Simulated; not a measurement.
# BH6NO2Si (SMILES N[SiH2]B(O)O): what the fields show

```xyz
11

N     0.8456    0.2259    1.5165
Si   -0.6393   -0.0337    0.6390
B    -0.0353   -0.0646   -1.3065
O     1.1967    0.4606   -1.5361
O    -0.7042   -0.5390   -2.3918
H     1.4979   -0.5431    1.5739
H     0.7913    0.6824    2.4147
H    -1.5011    1.1429    0.9465
H    -1.4179   -1.2441    1.0550
H     1.5890    0.7738   -0.7120
H    -1.5574   -0.9182   -2.1786
```

Geometry: PBE0-D4/def2-TZVP.

The calculation used an electronic-structure code, RKS PBE0-D4/def2-TZVPP.

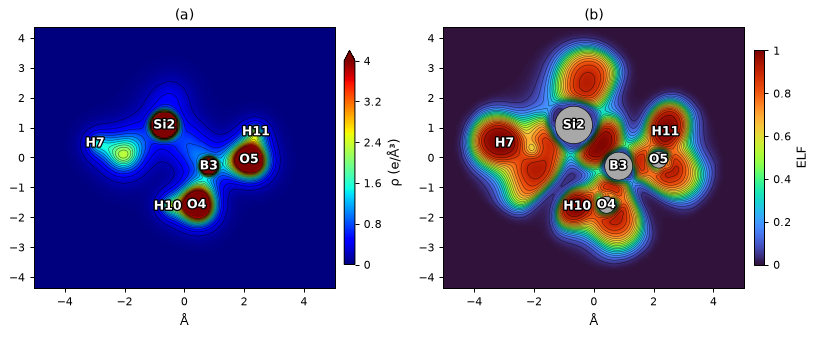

Figure 1. (a) total electron density; (b) electron localisation function on the plane of atoms Si2, B3 and O4. Grey discs cover the atomic cores in the ELF map.

Question: Read the bonding off the picture.

Answer: The plane passes through Si, B, O and H nuclei.
B–O (1.36 Å): the density is about 2.1 e/Å³ at the midpoint; the ELF peaks at about 0.90 between the atoms, as expected for a polar covalent bond.
Si–B (2.04 Å): the density is about 0.8 e/Å³ at the midpoint; the ELF peaks at about 1 between the atoms, as expected for a covalent bond.
O–H (0.96 Å): ρ at the midpoint is about 3.9 e/Å³; the ELF climbs to about 1 towards the hydrogen, as it does in any bond to H: an ordinary covalent bond to hydrogen.
The ELF also peaks beside O4, O5 and N1, away from the bonds: lone-pair regions.

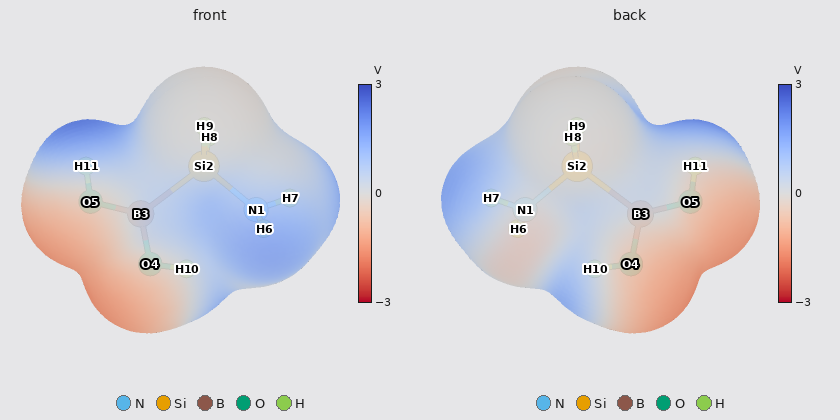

Figure 2. The electrostatic potential painted on the density surface at 0.001 e/bohr³, seen from the front and from behind; red is negative and blue positive.

Question: Which sites attract a positive test charge, and which a negative one?

Answer: A positive charge is drawn to the negative regions and a negative charge to the positive ones. The most negative region (about −1.5 V, or −35 kcal/mol for a unit charge) lies over O4, the most positive (about +2.1 V, or +48 kcal/mol for a unit charge) over H11. O4 is a likely acceptor of a hydrogen bond.

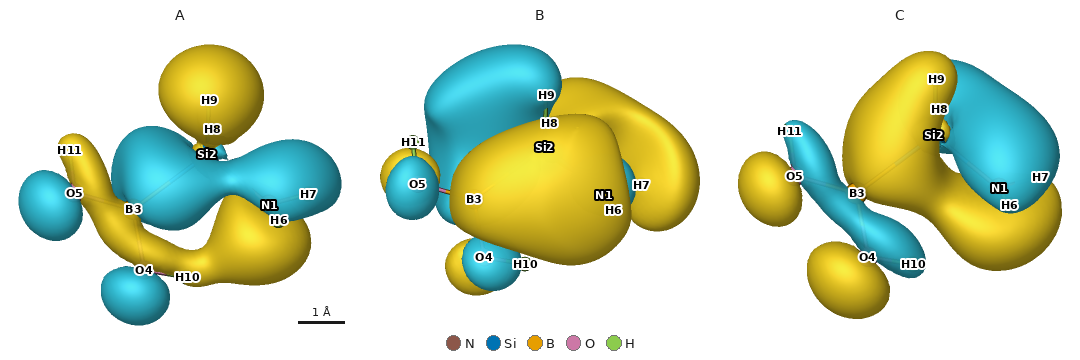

Figure 3. Three frontier orbitals at ±0.06 Å⁻³ᐟ² (yellow and cyan are the two phases), in no order.

Question: Order the three orbitals by energy and name them.

Answer: C is the HOMO−1 (−8.25 eV). Its weight (Hirshfeld) is mainly on N1 (about 35 %), Si2 (about 20 %), O4 (about 10 %), B3 (about 10 %) and O5 (about 5 %). A is the HOMO (−7.44 eV). Its weight (Hirshfeld) is mainly on N1 (about 30 %), Si2 (about 25 %), B3 (about 15 %), H9 (about 10 %), O5 (about 10 %) and O4 (about 5 %). B is the LUMO (−0.37 eV). It lies mainly on Si2 (about 35 %), B3 (about 25 %), N1 (about 5 %) and O4 (about 5 %).

Question: What is the HOMO–LUMO gap?

Answer: 7.07 eV between the orbital energies.

Timing: the PBE0-D4/def2-TZVPP single point behind this (11 atoms in its input) took 2.3 s on 4 threads of Arm Neoverse V2. The command was `dft run in.yaml --threads 4 --pin off --events-out ev --progress --plain --max-ram 10444MiB`. The host was shared with other jobs. The program was a development build.
